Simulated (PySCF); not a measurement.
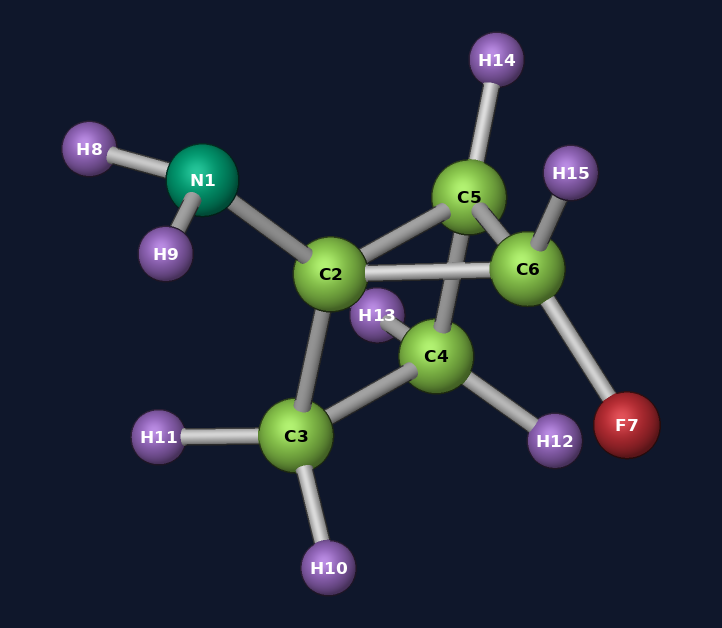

The questions are on isotropic NMR shieldings of the H atoms. The geometry was computed by an optimisation with GFN2-xTB. No frequency run is at hand to confirm it as a minimum. Level of theory: GIAO PBE0/pcSseg-1 NMR shielding, non-relativistic, gas phase (PySCF 2.14.0).

List the isotropic NMR shieldings of the H atoms.

```tsv
atom	σ (ppm)
H8	30.52
H9	30.13
H10	29.33
H11	29.92
H12	30.11
H13	29.68
H14	29.89
H15	27.06
```

Cost: the PBE0/pcSseg-1 NMR shielding run behind this (15 atoms in its input) needed 39 s (wall time) on one thread of Intel Xeon at 2.7 GHz, with a peak memory of 0.75 GiB. The host was shared with other jobs, which can slow a run.
